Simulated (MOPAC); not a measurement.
# Run report: CH₅ClN₂Si, molecular dynamics (part 1 of 2)

The run: molecular dynamics of CH₅ClN₂Si. Method and program: PM6, closed shell, COSMO solvent benzene (MOPAC 23.2.5).

The geometry comes from this level: GFN2-xTB.

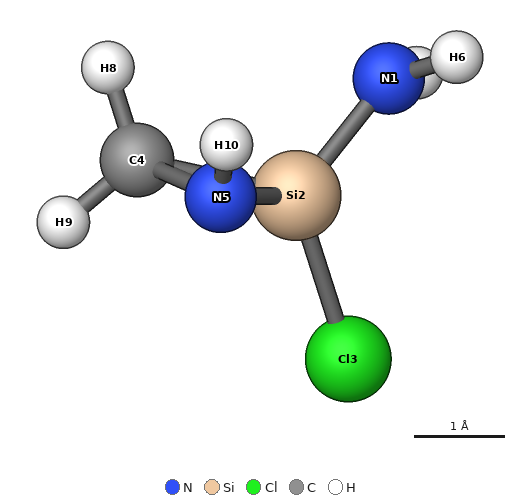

The structure as given in the input (ball-and-stick view, seen at a tilt; atoms are numbered from 1 in the order of the input). Bond lengths as drawn: Cl–Si 2.01 Å, C–H 1.08 Å, C–N 1.50 Å, C–Si 1.86 Å, H–N 1.01 Å and N–Si 1.72 Å.

## The input (job.py)
```python
from ase.calculators.mopac import MOPAC
import numpy as np
from ase import units
from ase.md.velocitydistribution import MaxwellBoltzmannDistribution, Stationary, ZeroRotation
from ase.md.verlet import VelocityVerlet
from ase.io import read

molecule = read("mol.xyz")
pm = MOPAC(label="job", method="PM6", task="1SCF GRADIENTS EPS=2.27 SYMMETRY AUX(PRECISION=9) THREADS=1")
molecule.calc = pm
MaxwellBoltzmannDistribution(molecule, temperature_K=500, rng=np.random.default_rng(232))
Stationary(molecule)
ZeroRotation(molecule)
dyn = VelocityVerlet(molecule, timestep=0.5 * units.fs, trajectory="opt.traj", logfile="-")
dyn.run(33)
energy = molecule.get_potential_energy()
print(f"heat of formation: {energy:.6f} eV")
print("forces (eV/A):")
for sym, f in zip(molecule.get_chemical_symbols(), molecule.get_forces()):
    print(f"{sym:2s} {f[0]:10.5f} {f[1]:10.5f} {f[2]:10.5f}")
print("dipole (e A):", molecule.get_dipole_moment().round(4))
print("heat of formation (kcal/mol): %.4f" % (pm.get_final_heat_of_formation() / 0.0433641153))
print("final positions (A):")
for atom in molecule:
    print(f"{atom.symbol:2s} {atom.x:11.6f} {atom.y:11.6f} {atom.z:11.6f}")
```

## File mol.xyz
```
10

N     -1.491710     0.656160     0.663880
Si     0.049060     0.606060    -0.102110
Cl     0.792730     2.376350    -0.694700
C      0.588330    -1.003630    -0.861390
N      1.256850    -0.513880     0.388720
H     -1.525310     0.794790     1.661760
H     -2.228180     1.182740     0.222080
H     -0.044930    -1.875320    -0.761460
H      1.278030    -1.085300    -1.691960
H      1.325120    -1.137960     1.175170
```

Run on 1 thread of Arm Neoverse N1, 60 GiB of memory available, shared host.

Launch command:
```bash
export ASE_MOPAC_COMMAND="mopac PREFIX.mop > /dev/null 2>&1"
python job.py
```

## The program's output
```
DeprecationWarning: Use thermalize_momenta
Time[ps]      Etot[eV]     Epot[eV]     Ekin[eV]    T[K]
0.0000          -0.6709      -1.2887       0.6178   478.0
0.0005          -0.6706      -1.2824       0.6118   473.3
0.0010          -0.6700      -1.2731       0.6031   466.6
0.0015          -0.6700      -1.2624       0.5924   458.3
0.0020          -0.6703      -1.2507       0.5804   449.0
0.0025          -0.6705      -1.2381       0.5677   439.2
0.0030          -0.6708      -1.2254       0.5546   429.1
0.0035          -0.6706      -1.2126       0.5420   419.3
0.0040          -0.6705      -1.2009       0.5304   410.3
0.0045          -0.6708      -1.1916       0.5208   402.9
0.0050          -0.6708      -1.1849       0.5141   397.7
0.0055          -0.6716      -1.1827       0.5111   395.4
0.0060          -0.6720      -1.1846       0.5126   396.6
0.0065          -0.6734      -1.1922       0.5187   401.3
0.0070          -0.6728      -1.2021       0.5293   409.5
0.0075          -0.6733      -1.2169       0.5436   420.6
0.0080          -0.6732      -1.2336       0.5604   433.6
0.0085          -0.6730      -1.2513       0.5783   447.4
0.0090          -0.6726      -1.2684       0.5958   460.9
0.0095          -0.6721      -1.2836       0.6115   473.1
0.0100          -0.6719      -1.2965       0.6245   483.1
0.0105          -0.6719      -1.3062       0.6343   490.7
0.0110          -0.6722      -1.3128       0.6406   495.6
0.0115          -0.6705      -1.3140       0.6436   497.9
0.0120          -0.6705      -1.3141       0.6436   497.9
0.0125          -0.6707      -1.3115       0.6407   495.7
0.0130          -0.6710      -1.3062       0.6352   491.4
0.0135          -0.6719      -1.2989       0.6271   485.1
0.0140          -0.6725      -1.2887       0.6163   476.8
0.0145          -0.6732      -1.2762       0.6030   466.5
0.0150          -0.6743      -1.2621       0.5878   454.7
0.0155          -0.6753      -1.2464       0.5711   441.9
0.0160          -0.6757      -1.2300       0.5542   428.8
0.0165          -0.6767      -1.2150       0.5383   416.4
heat of formation: -1.214980 eV
forces (eV/A):
N    -1.47340    0.45504    1.93814
Si    0.18056    1.56397   -0.06708
Cl   -0.18834   -1.48324    0.12801
C     0.40627    0.29109    0.72298
N    -0.16822   -1.24844   -1.40481
H     0.54062   -0.35834   -0.72052
H     0.42280   -0.07858   -0.86321
H     0.25011    0.49240    0.16503
H     0.09081   -0.11142   -0.03873
H    -0.06121    0.47752    0.14019
dipole (e A): [-0.4564 -0.6387  0.385 ]
heat of formation (kcal/mol): -28.0181
final positions (A):
N    -1.353225    0.758232    0.600005
Si    0.109214    0.496556   -0.128101
Cl    0.745182    2.471579   -0.690453
C     0.511606   -1.076611   -0.907134
N     1.158508   -0.543282    0.538931
H    -1.450366    0.707996    1.655907
H    -2.281704    1.138008    0.399330
H    -0.071978   -2.023458   -0.871203
H     1.267772   -1.151492   -1.696222
H     1.693606   -1.230376    1.037949
```

## Trajectory as extended XYZ (Å, eV, eV/Å), 34 frames, from step=0 to step=33
```
10
Properties=species:S:1:pos:R:3 step=0 time_fs=0.0 energy=-1.28870
N    -1.4917    0.6562    0.6639
Si    0.0491    0.6061   -0.1021
Cl    0.7927    2.3763   -0.6947
C     0.5883   -1.0036   -0.8614
N     1.2569   -0.5139    0.3887
H    -1.5253    0.7948    1.6618
H    -2.2282    1.1827    0.2221
H    -0.0449   -1.8753   -0.7615
H     1.2780   -1.0853   -1.6920
H     1.3251   -1.1380    1.1752
10
Properties=species:S:1:pos:R:3 step=1 time_fs=0.5 energy=-1.28241
N    -1.4880    0.6577    0.6611
Si    0.0492    0.6021   -0.1020
Cl    0.7916    2.3801   -0.6947
C     0.5863   -1.0034   -0.8603
N     1.2543   -0.5172    0.3901
H    -1.4953    0.7948    1.6637
H    -2.2196    1.1867    0.2144
H    -0.0395   -1.8831   -0.7639
H     1.2764   -1.0894   -1.6847
H     1.3267   -1.1313    1.1811
10
Properties=species:S:1:pos:R:3 step=2 time_fs=1.0 energy=-1.27310
N    -1.4842    0.6592    0.6582
Si    0.0494    0.5981   -0.1019
Cl    0.7905    2.3839   -0.6948
C     0.5840   -1.0030   -0.8594
N     1.2518   -0.5202    0.3917
H    -1.4661    0.7945    1.6661
H    -2.2123    1.1906    0.2068
H    -0.0347   -1.8919   -0.7668
H     1.2755   -1.0940   -1.6788
H     1.3293   -1.1253    1.1869
10
Properties=species:S:1:pos:R:3 step=3 time_fs=1.5 energy=-1.26245
N    -1.4801    0.6609    0.6553
Si    0.0496    0.5940   -0.1018
Cl    0.7893    2.3877   -0.6948
C     0.5815   -1.0027   -0.8586
N     1.2493   -0.5231    0.3937
H    -1.4381    0.7939    1.6689
H    -2.2062    1.1945    0.1995
H    -0.0303   -1.9016   -0.7703
H     1.2754   -1.0992   -1.6743
H     1.3329   -1.1202    1.1928
10
Properties=species:S:1:pos:R:3 step=4 time_fs=2.0 energy=-1.25075
N    -1.4759    0.6626    0.6523
Si    0.0499    0.5899   -0.1017
Cl    0.7882    2.3914   -0.6948
C     0.5789   -1.0023   -0.8579
N     1.2467   -0.5257    0.3959
H    -1.4115    0.7930    1.6717
H    -2.2014    1.1983    0.1928
H    -0.0264   -1.9120   -0.7743
H     1.2761   -1.1048   -1.6715
H     1.3375   -1.1161    1.1986
10
Properties=species:S:1:pos:R:3 step=5 time_fs=2.5 energy=-1.23812
N    -1.4715    0.6645    0.6494
Si    0.0503    0.5858   -0.1017
Cl    0.7870    2.3951   -0.6948
C     0.5761   -1.0021   -0.8574
N     1.2441   -0.5281    0.3985
H    -1.3866    0.7920    1.6742
H    -2.1977    1.2020    0.1870
H    -0.0228   -1.9228   -0.7787
H     1.2776   -1.1109   -1.6702
H     1.3430   -1.1130    1.2043
10
Properties=species:S:1:pos:R:3 step=6 time_fs=3.0 energy=-1.22543
N    -1.4669    0.6664    0.6464
Si    0.0507    0.5817   -0.1017
Cl    0.7858    2.3987   -0.6948
C     0.5730   -1.0019   -0.8571
N     1.2416   -0.5302    0.4014
H    -1.3635    0.7909    1.6761
H    -2.1951    1.2056    0.1822
H    -0.0195   -1.9336   -0.7836
H     1.2799   -1.1173   -1.6704
H     1.3495   -1.1111    1.2098
10
Properties=species:S:1:pos:R:3 step=7 time_fs=3.5 energy=-1.21258
N    -1.4621    0.6684    0.6435
Si    0.0513    0.5776   -0.1017
Cl    0.7846    2.4023   -0.6948
C     0.5699   -1.0020   -0.8570
N     1.2390   -0.5321    0.4045
H    -1.3424    0.7898    1.6772
H    -2.1935    1.2090    0.1788
H    -0.0163   -1.9442   -0.7888
H     1.2827   -1.1240   -1.6719
H     1.3568   -1.1102    1.2150
10
Properties=species:S:1:pos:R:3 step=8 time_fs=4.0 energy=-1.20091
N    -1.4573    0.6705    0.6407
Si    0.0519    0.5736   -0.1018
Cl    0.7833    2.4059   -0.6948
C     0.5666   -1.0022   -0.8570
N     1.2364   -0.5338    0.4080
H    -1.3236    0.7887    1.6771
H    -2.1926    1.2121    0.1768
H    -0.0132   -1.9542   -0.7944
H     1.2860   -1.1308   -1.6743
H     1.3650   -1.1104    1.2197
10
Properties=species:S:1:pos:R:3 step=9 time_fs=4.5 energy=-1.19156
N    -1.4523    0.6726    0.6379
Si    0.0526    0.5695   -0.1020
Cl    0.7821    2.4094   -0.6948
C     0.5631   -1.0027   -0.8573
N     1.2338   -0.5352    0.4118
H    -1.3071    0.7876    1.6759
H    -2.1924    1.2148    0.1764
H    -0.0100   -1.9634   -0.8003
H     1.2894   -1.1376   -1.6774
H     1.3740   -1.1117    1.2239
10
Properties=species:S:1:pos:R:3 step=10 time_fs=5.0 energy=-1.18486
N    -1.4473    0.6749    0.6351
Si    0.0535    0.5656   -0.1022
Cl    0.7808    2.4129   -0.6948
C     0.5596   -1.0034   -0.8578
N     1.2312   -0.5364    0.4158
H    -1.2931    0.7866    1.6734
H    -2.1928    1.2170    0.1778
H    -0.0067   -1.9716   -0.8064
H     1.2927   -1.1443   -1.6809
H     1.3837   -1.1140    1.2273
10
Properties=species:S:1:pos:R:3 step=11 time_fs=5.5 energy=-1.18267
N    -1.4422    0.6773    0.6325
Si    0.0544    0.5616   -0.1025
Cl    0.7795    2.4163   -0.6947
C     0.5561   -1.0045   -0.8585
N     1.2286   -0.5374    0.4201
H    -1.2816    0.7857    1.6697
H    -2.1936    1.2188    0.1810
H    -0.0033   -1.9785   -0.8126
H     1.2956   -1.1508   -1.6844
H     1.3940   -1.1171    1.2298
10
Properties=species:S:1:pos:R:3 step=12 time_fs=6.0 energy=-1.18457
N    -1.4370    0.6797    0.6299
Si    0.0555    0.5577   -0.1029
Cl    0.7781    2.4196   -0.6947
C     0.5525   -1.0059   -0.8595
N     1.2259   -0.5383    0.4247
H    -1.2727    0.7849    1.6648
H    -2.1946    1.2199    0.1861
H     0.0003   -1.9840   -0.8190
H     1.2979   -1.1569   -1.6876
H     1.4050   -1.1211    1.2313
10
Properties=species:S:1:pos:R:3 step=13 time_fs=6.5 energy=-1.19218
N    -1.4319    0.6823    0.6274
Si    0.0567    0.5539   -0.1033
Cl    0.7768    2.4229   -0.6946
C     0.5490   -1.0076   -0.8608
N     1.2233   -0.5390    0.4296
H    -1.2664    0.7842    1.6590
H    -2.1959    1.2205    0.1929
H     0.0039   -1.9881   -0.8254
H     1.2995   -1.1626   -1.6903
H     1.4164   -1.1257    1.2316
10
Properties=species:S:1:pos:R:3 step=14 time_fs=7.0 energy=-1.20213
N    -1.4267    0.6850    0.6250
Si    0.0580    0.5501   -0.1039
Cl    0.7754    2.4261   -0.6945
C     0.5455   -1.0097   -0.8622
N     1.2206   -0.5395    0.4346
H    -1.2626    0.7836    1.6524
H    -2.1974    1.2204    0.2015
H     0.0076   -1.9909   -0.8317
H     1.3001   -1.1676   -1.6923
H     1.4283   -1.1309    1.2307
10
Properties=species:S:1:pos:R:3 step=15 time_fs=7.5 energy=-1.21691
N    -1.4216    0.6878    0.6226
Si    0.0595    0.5464   -0.1045
Cl    0.7740    2.4293   -0.6944
C     0.5421   -1.0121   -0.8640
N     1.2179   -0.5399    0.4399
H    -1.2613    0.7831    1.6455
H    -2.1991    1.2196    0.2117
H     0.0111   -1.9924   -0.8379
H     1.2996   -1.1720   -1.6933
H     1.4406   -1.1366    1.2284
10
Properties=species:S:1:pos:R:3 step=16 time_fs=8.0 energy=-1.23359
N    -1.4165    0.6907    0.6204
Si    0.0611    0.5428   -0.1052
Cl    0.7726    2.4323   -0.6943
C     0.5389   -1.0148   -0.8660
N     1.2151   -0.5401    0.4454
H    -1.2623    0.7826    1.6384
H    -2.2009    1.2182    0.2234
H     0.0145   -1.9928   -0.8440
H     1.2982   -1.1757   -1.6934
H     1.4532   -1.1426    1.2248
```

Timing: the MOPAC run behind this (10 atoms in its input) took 2.8 s of wall time on one thread of Arm Neoverse N1. The machine was shared with other jobs, which can slow a run.
